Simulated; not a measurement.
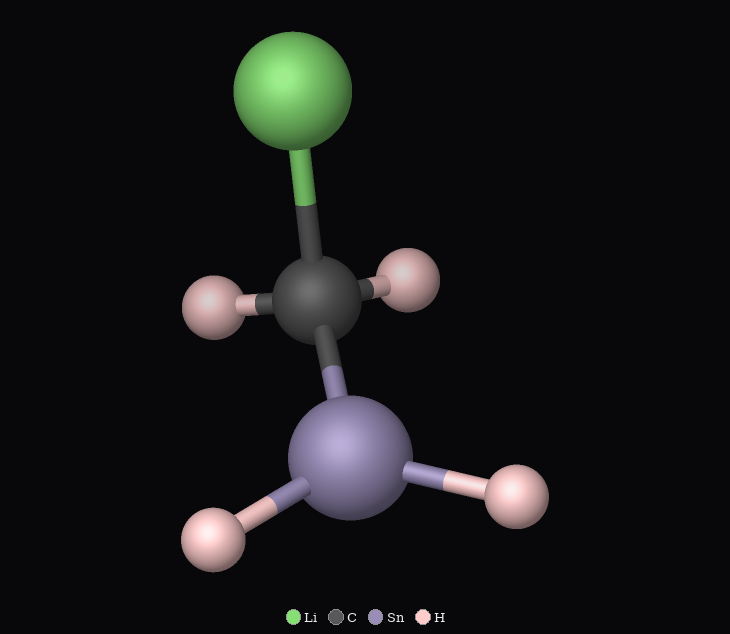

Rendered structure (ball-and-stick style).

The species has charge +1 and is a spin singlet. The computed structure is the end point of a PBE0-D4/def2-TZVP optimisation. No frequency run is at hand to confirm it as a minimum.

Describe the molecule.

The species is CH4LiSn(+). The point group is Cs. Coordination: 1 C tetrahedral; 1 Sn trigonal planar.

The PBE0-D4/def2-TZVP run behind this (7 atoms in its input) took 15 s (wall time) on 2 threads of Arm Neoverse V1. The host was shared with other jobs. The program was a development build.
